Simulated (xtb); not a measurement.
# C3H7AlF− (SMILES C=[C](C)[AlH2-][F]) at GFN2-xTB

What is the vertical ionisation energy of C3H7AlF− at GFN2-xTB? 

Program for the calculation: xtb 6.7.1.

5 further runs of the same task are left out: 5 set aside as unsound or not needed.

### Step 1. The structure to begin with

C3H7AlF− has 12 atoms, charge -1, and is taken as a singlet. SMILES: `C=[C](C)[AlH2-][F]`. Geometry: a GFN2-xTB relaxation, a rough one for these elements and not checked as a minimum. This is one conformer, not always the lowest.

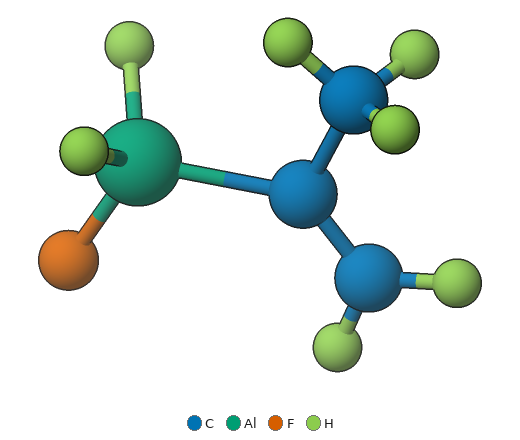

Viewed from a chosen angle; carbon blue, aluminium teal, fluorine orange, hydrogen green.

### Step 2. Energy and gradient at GFN2-xTB

Input file xtb.inp:

```
$chrg -1
$spin 0
$end
```

Input file coord:

```
$coord
      0.049246262808      3.260590147213      0.548133959709  c
      0.060546825033      0.768778382020      0.209759599833  c
      1.807919880691     -0.795877054647      1.848416711541  c
     -1.817689764755     -1.588560472144     -2.215363730421  al
     -3.853491718814     -0.128369095646     -4.193850291121  f
      1.227282631638      4.248293300771      1.930544208918  h
     -1.166698012083      4.474512415150     -0.559623494547  h
      1.228699926232     -0.731040551311      3.830191395698  h
      1.728211232754     -2.758149765198      1.218854453122  h
      3.766186371857     -0.145471117074      1.731933993220  h
      0.306872625378     -3.021048463655     -3.838846341349  h
     -3.337086260738     -3.583638828218     -0.510131567343  h
$end
```

Run with:

```console
$ xtb coord --grad --input xtb.inp > xtb.out
```

The log of the run:

```text
* xtb version 6.7.1
[...]
          :  # basis functions                  33          :
[...]
          :  # electrons                        30          :
[...]
          :  Hamiltonian                  GFN2-xTB          :
[...]
          :  net charge                         -1          :
          :  unpaired electrons                  0          :
[...]
   *** convergence criteria satisfied after 13 iterations ***
[...]
         ::                     SUMMARY                     ::
         :::::::::::::::::::::::::::::::::::::::::::::::::::::
         :: total energy             -16.081255141075 Eh    ::
         :: gradient norm              0.000478418008 Eh/a0 ::
         :: HOMO-LUMO gap              3.853722516052 eV    ::
         ::.................................................::
         :: SCC energy               -16.254029466962 Eh    ::
         :: -> isotropic ES            0.149302506409 Eh    ::
         :: -> anisotropic ES          0.015489067956 Eh    ::
         :: -> anisotropic XC          0.006700486471 Eh    ::
         :: -> dispersion             -0.008634222639 Eh    ::
         :: repulsion energy           0.172774325887 Eh    ::
         :: add. restraining           0.000000000000 Eh    ::
         :: total charge              -1.000000000000 e     ::
         :::::::::::::::::::::::::::::::::::::::::::::::::::::
[...]
        15        2.0000           -0.1818459              -4.9483 (HOMO)
        16                         -0.0402242              -1.0946 (LUMO)
[...]
     #   Z          covCN         q      C6AA      α(0)
     1   6 c        2.844    -0.096    30.413     9.038
     2   6 c        2.784    -0.121    31.044     9.126
     3   6 c        3.795    -0.077    21.969     6.674
     4  13 al       3.268     0.302    94.845    19.845
     5   9 f        0.672    -0.363    13.081     4.269
     6   1 h        0.924    -0.044     3.953     3.109
     7   1 h        0.925    -0.015     3.334     2.856
     8   1 h        0.924    -0.004     3.127     2.766
     9   1 h        0.924     0.012     2.857     2.644
    10   1 h        0.924    -0.007     3.179     2.788
    11   1 h        0.864    -0.294    21.675     7.292
    12   1 h        0.865    -0.294    21.700     7.296
[...]
     #   Z sym  total        # sym  WBO       # sym  WBO       # sym  WBO
 ---------------------------------------------------------------------------
     1   6 c    3.978 --     2 c    1.929     7 h    0.973     6 h    0.965
     2   6 c    3.805 --     1 c    1.929     3 c    1.011     4 al   0.783
     3   6 c    3.990 --     2 c    1.011     9 h    0.984    10 h    0.979
                             8 h    0.977
     4  13 al   3.667 --     5 f    1.093    12 h    0.836    11 h    0.835
                             2 c    0.783
     5   9 f    1.136 --     4 al   1.093
     6   1 h    0.998 --     1 c    0.965
     7   1 h    1.000 --     1 c    0.973
     8   1 h    1.000 --     3 c    0.977
     9   1 h    1.000 --     3 c    0.984
    10   1 h    1.000 --     3 c    0.979
    11   1 h    0.914 --     4 al   0.835
[...]
molecular dipole:
                 x           y           z       tot (Debye)
 q only:        1.543       0.878       1.821
   full:        1.805       1.056       2.128       7.583
molecular quadrupole (traceless):
[...]
          | TOTAL ENERGY              -16.081255141075 Eh   |
          | GRADIENT NORM               0.000478418008 Eh/α |
          | HOMO-LUMO GAP               3.853722516052 eV   |
           -------------------------------------------------
[...]
```

Standard error:

```text
normal termination of xtb
```

It took 0.025 s on 1 thread of AMD EPYC 9R45 (Zen 5), shared host.

### Step 3. Doublet neutral C3H7AlF, same level

Input file .CHRG:

```
0
```

Input file .UHF:

```
1
```

coord is that of step 2.

Run with:

```console
$ xtb coord --grad -P 1 > xtb.out
```

The log of the run:

```text
* xtb version 6.7.1
[...]
          :  # basis functions                  33          :
[...]
          :  # electrons                        29          :
[...]
          :  Hamiltonian                  GFN2-xTB          :
[...]
          :  net charge                          0          :
          :  unpaired electrons                  1          :
[...]
   *** convergence criteria satisfied after 19 iterations ***
[...]
         ::                     SUMMARY                     ::
         :::::::::::::::::::::::::::::::::::::::::::::::::::::
         :: total energy             -15.789197322575 Eh    ::
         :: gradient norm              0.057436651820 Eh/a0 ::
         :: HOMO-LUMO gap              3.854296100412 eV    ::
         ::.................................................::
         :: SCC energy               -15.961971648463 Eh    ::
         :: -> isotropic ES            0.044968303271 Eh    ::
         :: -> anisotropic ES          0.001326053566 Eh    ::
         :: -> anisotropic XC          0.008600891332 Eh    ::
         :: -> dispersion             -0.006086564930 Eh    ::
         :: repulsion energy           0.172774325887 Eh    ::
         :: add. restraining           0.000000000000 Eh    ::
         :: total charge               0.000000000000 e     ::
         :::::::::::::::::::::::::::::::::::::::::::::::::::::
[...]
        15        1.2587           -0.3987721             -10.8511 (HOMO)
        16                         -0.2571293              -6.9968 (LUMO)
[...]
     #   Z          covCN         q      C6AA      α(0)
     1   6 c        2.844    -0.079    29.963     8.971
     2   6 c        2.784    -0.019    28.464     8.739
     3   6 c        3.795    -0.108    22.572     6.765
     4  13 al       3.268     0.357    93.613    19.716
     5   9 f        0.672    -0.303    12.377     4.153
     6   1 h        0.924     0.081     1.974     2.197
     7   1 h        0.925     0.074     2.040     2.233
     8   1 h        0.924     0.068     2.105     2.269
     9   1 h        0.924     0.071     2.073     2.251
    10   1 h        0.924     0.068     2.104     2.268
    11   1 h        0.864    -0.107     5.857     3.791
    12   1 h        0.865    -0.104     5.721     3.746
[...]
     #   Z sym  total        # sym  WBO       # sym  WBO       # sym  WBO
 ---------------------------------------------------------------------------
     1   6 c    3.971 --     2 c    1.953     7 h    0.950     6 h    0.922
     2   6 c    3.663 --     1 c    1.953     3 c    1.007     4 al   0.609
     3   6 c    3.972 --     2 c    1.007     8 h    0.960    10 h    0.960
                             9 h    0.959
     4  13 al   3.432 --     5 f    1.193    11 h    0.727    12 h    0.726
                             2 c    0.609
     5   9 f    1.236 --     4 al   1.193
     6   1 h    0.967 --     1 c    0.922
     7   1 h    0.987 --     1 c    0.950
     8   1 h    0.992 --     3 c    0.960
     9   1 h    0.991 --     3 c    0.959
    10   1 h    0.990 --     3 c    0.960
    11   1 h    0.799 --     4 al   0.727
[...]
molecular dipole:
                 x           y           z       tot (Debye)
 q only:        1.107       0.398       1.277
   full:        1.222       0.474       1.418       4.909
molecular quadrupole (traceless):
[...]
          | TOTAL ENERGY              -15.789197322575 Eh   |
          | GRADIENT NORM               0.057436651820 Eh/α |
          | HOMO-LUMO GAP               3.854296100412 eV   |
           -------------------------------------------------
[...]
```

Standard error:

```text
normal termination of xtb
```

Run time: 0.029 s. Hardware: 1 thread of AMD EPYC 9R45 (Zen 5), shared host.

### Step 4. Results

At GFN2-xTB:

| quantity | value |
| --- | --- |
| singlet C3H7AlF−: total energy | -16.08126 Eh |
| singlet C3H7AlF−: HOMO energy | -4.95 eV |
| singlet C3H7AlF−: LUMO energy | -1.09 eV |
| singlet C3H7AlF−: HOMO–LUMO gap | 3.85 eV |
| singlet C3H7AlF−: dispersion energy | -22.67 kJ/mol |
| singlet C3H7AlF−: largest force on an atom | 0.013 eV/Å |
| singlet C3H7AlF−: mean polarisability (D4 model) | 77.7 bohr³ |
| doublet neutral C3H7AlF: total energy | -15.78920 Eh |
| doublet neutral C3H7AlF: dipole moment | 4.91 D |
| doublet neutral C3H7AlF: HOMO energy (partly filled) | -10.85 eV |
| doublet neutral C3H7AlF: LUMO energy | -7.00 eV |
| doublet neutral C3H7AlF: dispersion energy | -15.98 kJ/mol |
| doublet neutral C3H7AlF: largest force on an atom | 2.219 eV/Å |
| doublet neutral C3H7AlF: mean polarisability (D4 model) | 67.1 bohr³ |
| vertical detachment energy (to the doublet neutral) | 7.947 eV |

What this shows: Removing an electron at fixed nuclei costs 7.95 eV (767 kJ/mol). xTB total energies overstate such differences by several eV unless an empirical shift is taken off; none is applied here. Mulliken charges (doublet neutral C3H7AlF) run from -0.30 on F5 to +0.36 on Al4.
